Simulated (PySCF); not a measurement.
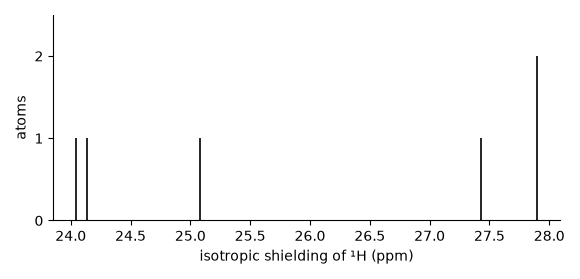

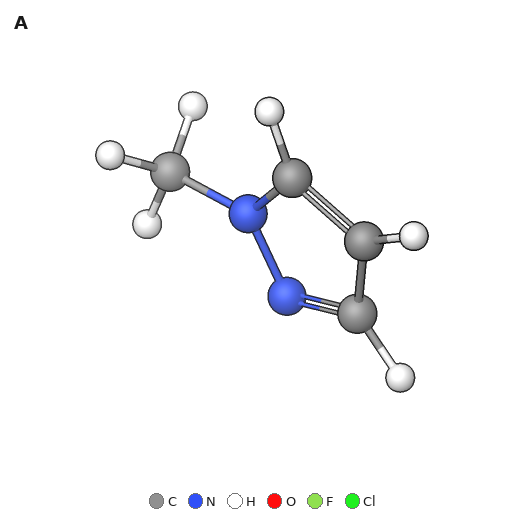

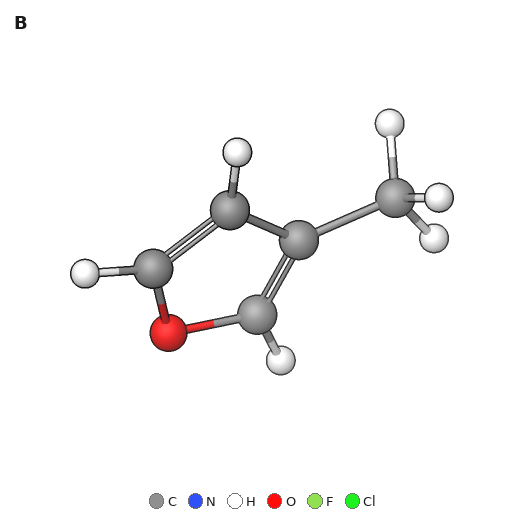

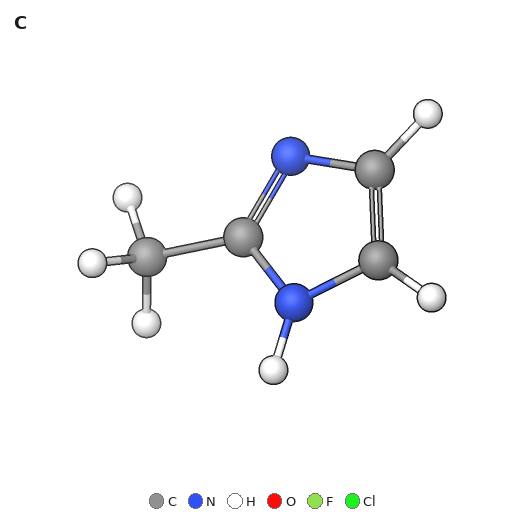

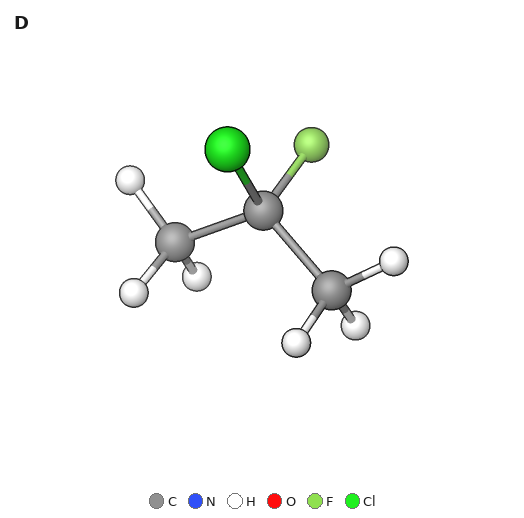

The sticks are computed shieldings of one of the molecules, for one fixed geometry (PBE0-D3(BJ)/def2-TZVP) with near-equal lines merged to their mean. Low shielding means a high chemical shift. Method: GIAO ωB97X-D/pcSseg-2 NMR shielding, non-relativistic, gas phase (PySCF 2.14.0).

Question: Which molecule gives this pattern?

Answer: A, `Cn1cccn1`. Its 6 H atoms give lines at 24.05, 24.14, 25.08, 27.43, 27.89 (2 atoms) ppm.

Cost: 4 timed runs behind this (wB97X-D/pcSseg-2 NMR shielding; inputs of 11 to 12 atoms) took 21 to 51 s of wall time each, on one thread of AMD EPYC 7R43 or AMD EPYC 9R45. The hosts were shared with other jobs, which can slow a run.
